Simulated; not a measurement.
Si18H3C7 (slab)

Si18H3C7 (slab), 56 atoms, a = 6.65 Å, b = 6.65 Å, c = 36.06 Å, α = 90.00°, β = 90.00°, γ = 120.00°.

The calculation used an electronic-structure code, DFT PBE+D3(BJ), scalar-relativistic, plane waves, PAW.

The density is the valence pseudo-density of a PAW calculation; it isn't the true density close to the nuclei.

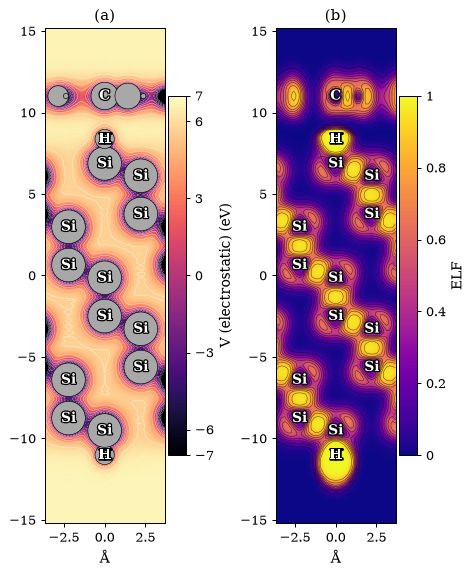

Figure 1. (a) electrostatic potential (local pseudopotential plus Hartree) felt by an electron; (b) electron localisation function on the (010) plane of the calculation cell, a cut from vacuum to vacuum. Grey discs cover the atomic cores in the potential map.

### Read the bonding off the picture.

The plane passes through H, Si and C nuclei.
Atoms just off the plane (C, 0.3 Å away) can leave unmarked features too.
Si–H (1.50 Å): the ELF climbs to about 1 towards the hydrogen, as it does in any bond to H; a covalent bond by its length.
Si–Si (2.34 Å): the ELF peaks at about 0.95 between the atoms.
Outside the cores the potential energy rises away from the atoms and is highest in the vacuum; its zero is arbitrary.

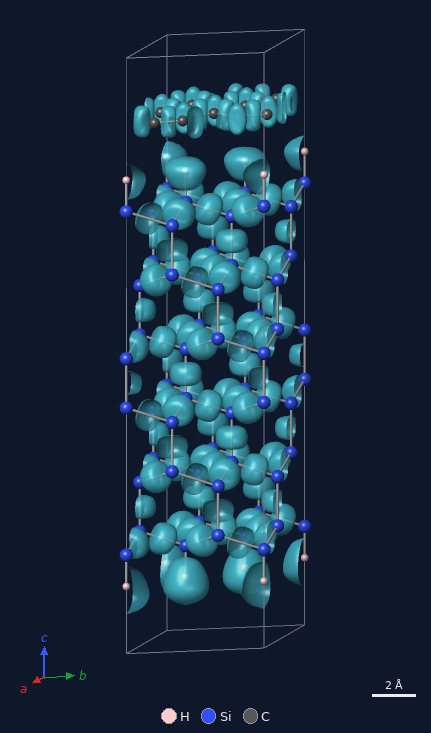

Figure 2. Isosurface of the ELF at 0.75 (cyan), seen slightly off an axis. Only the valence region is drawn (cores and ρ < 0.01 e/Å³ removed). Sticks mark near contacts.

### What do the ELF domains correspond to?

At this value the surface marks out 21 regions between bonded C–C atoms, 69 regions between bonded Si–Si atoms and six regions around hydrogen nuclei, counted in one cell of 56 atoms. Counts are for one cell; the picture repeats the cell along the surface. Along the contacts the grid gives the following. C–C (1.45 Å): the ELF peaks at about 0.95 between the atoms.

### Does the calculation give a band gap?

It is metallic or semimetallic at this level of theory: no gap opens.

Timing: the PBE+D3(BJ) relaxation behind this (56 atoms in its input) took 68 s on 8 threads of Arm Neoverse V1, with a peak memory of 3.3 GiB. The command was `dft run input.yaml --threads 8 --pin off --max-ram 23552MiB --backend cpu --events-out ev --progress --plain --runs-dir out`. The host was shared, so the time is rough. The program was a development build.
